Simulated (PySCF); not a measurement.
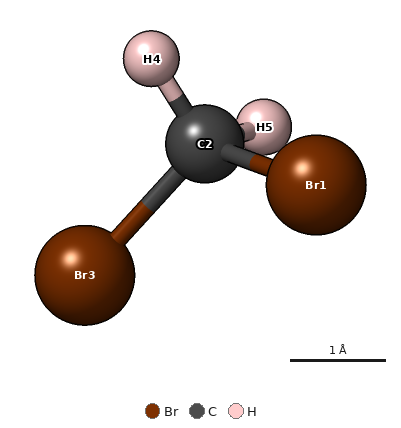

Figure 1. The structure (ball-and-stick view, seen at a tilt; atoms are numbered from 1 in the order of the input). Bond lengths as drawn: Br–C 1.92 Å and C–H 1.09 Å.

# Excited-state calculation, with input and output: CH$_{2}$Br$_{2}$

The run: excited-state calculation of CH$_{2}$Br$_{2}$. Method and program: TDDFT CAM-B3LYP/def2-SVPD, vertical, gas phase, core orbitals frozen in the response (PySCF 2.14.0).

The geometry comes from this level: PBE0-D3(BJ)/def2-SVP.

**The program's output**
```
coarse grid: 24792 points
cycle   1  E = -5187.1522247780  dE = -1.936e+00  |g| = 3.725e-01  |ddm| = 2.465e+00
cycle   2  E = -5187.1321718123  dE =  2.005e-02  |g| = 4.788e-01  |ddm| = 8.960e-01
cycle   3  E = -5187.1914814073  dE = -5.931e-02  |g| = 4.443e-02  |ddm| = 5.182e-01
cycle   4  E = -5187.1916973075  dE = -2.159e-04  |g| = 1.356e-02  |ddm| = 4.461e-02
cycle   5  E = -5187.1917350851  dE = -3.778e-05  |g| = 2.208e-03  |ddm| = 2.288e-02
cycle   6  E = -5187.1917372193  dE = -2.134e-06  |g| = 7.110e-04  |ddm| = 6.511e-03
final grid: 48104 points
cycle   7  E = -5187.1917048276  dE = -1.664e-07  |g| = 5.951e-04  |ddm| = 2.059e-03
cycle   8  E = -5187.1917048463  dE = -1.870e-08  |g| = 5.710e-04  |ddm| = 1.225e-03
cycle   9  E = -5187.1917048930  dE = -4.677e-08  |g| = 6.830e-05  |ddm| = 5.336e-04
cycle  10  E = -5187.1917048946  dE = -1.553e-09  |g| = 3.012e-05  |ddm| = 1.174e-04
cycle  11  E = -5187.1917048950  dE = -4.311e-10  |g| = 5.191e-06  |ddm| = 8.303e-05
```

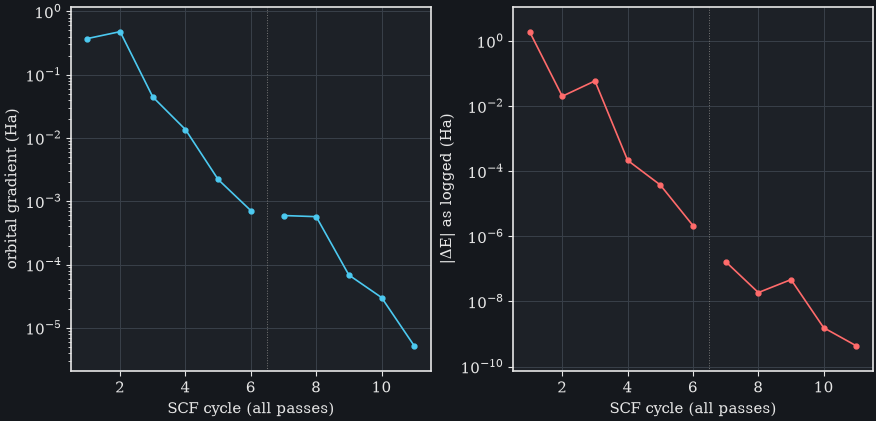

Figure 2. Convergence of the self-consistent field: orbital gradient and size of the energy change against the SCF cycle. The dotted line marks the change from a coarse to the final integration grid. The first 6 cycles use a coarse grid, the final grid takes over at cycle 7, and the field converges after 11 cycles in all.

```
converged SCF energy = -5187.1917048950

Static polarisability (au): isotropic 57.150, principal 46.283 50.405 74.763

Singlet excitations
state   eV       nm        f      main configurations
  1   5.7370    216.1   0.00016   H-1->L 0.90
  2   5.7836    214.4   0.02328   H->L 0.88
  3   6.0555    204.7   0.00000   H-2->L 0.80, H-1->L+1 0.13
  4   6.2172    199.4   0.00210   H-3->L 0.77, H->L+1 0.16
  5   7.1955    172.3   0.00492   H->L+1 0.69, H-3->L 0.19
  6   7.2332    171.4   0.00000   H-1->L+1 0.72, H-2->L 0.15
```

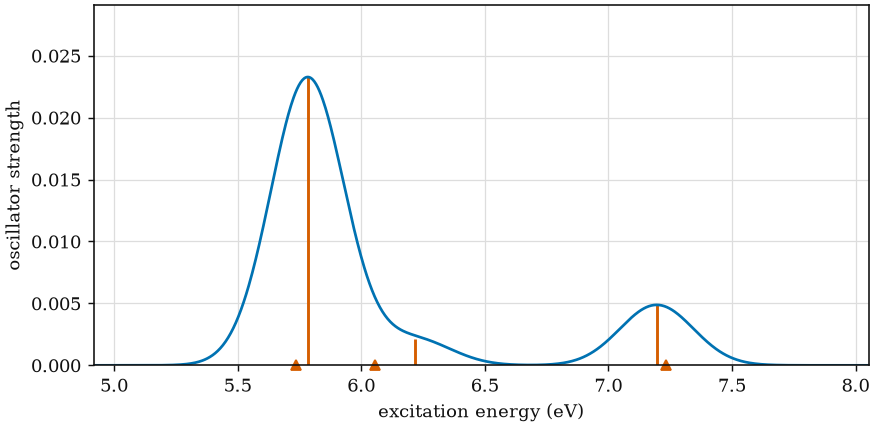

Figure 3. Computed excitations as sticks (degenerate states added up, dark ones marked on the axis), with a Gaussian envelope of 0.35 eV full width at half maximum, scaled to the tallest. Of the 6 states the lowest lies at 5.74 eV (f = 0.000); the strongest line is at 5.78 eV, or 214 nm (f = 0.023).

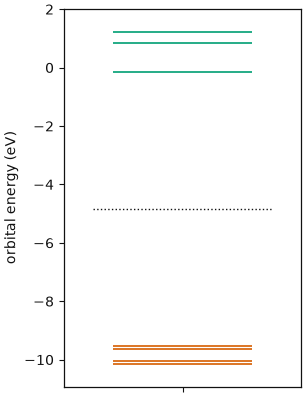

Figure 4. Orbital energies near the frontier; the dotted line parts filled from empty levels, and levels within 0.02 eV of each other stand side by side. Highest filled −9.55 eV, lowest empty −0.15 eV, 9.40 eV apart.

This output came from the following input.

**The input**
```
{"job": {"kind": "uv", "xc": "CAM-B3LYP", "basis": "def2-SVPD", "dynamic": true, "nstates": 6, "ntriplets": 0}, "charge": 0, "multiplicity": 1}
Br    -1.634295     0.904494     0.030504
C     -0.020020    -0.141521     0.039307
Br     1.590377     0.895480    -0.120055
H      0.021132    -0.685651     0.987732
H     -0.062819    -0.829326    -0.810861
```

The first line tells a small driver script what to run in PySCF; the rest is the geometry in Å.

Command:
```bash
OMP_NUM_THREADS=1 python <driver script> task.json out
```

**Results in brief**

- outcome: converged
- total energy: −5187.191705 hartree
- HOMO: −9.55 eV
- LUMO: −0.15 eV
- dipole moment: 1.47 D
- mean polarisability: 57.15 a.u.
- lowest excitation: 5.74 eV
- hardware: 1 CPU thread, shared host
- wall time: 4.4 s
- peak memory: 0.57 GiB

**Remarks**

Spin–orbit coupling is left out, which matters for the heavy atoms.

Hardware: one thread of AMD EPYC 9R45. The machine was shared with other jobs.
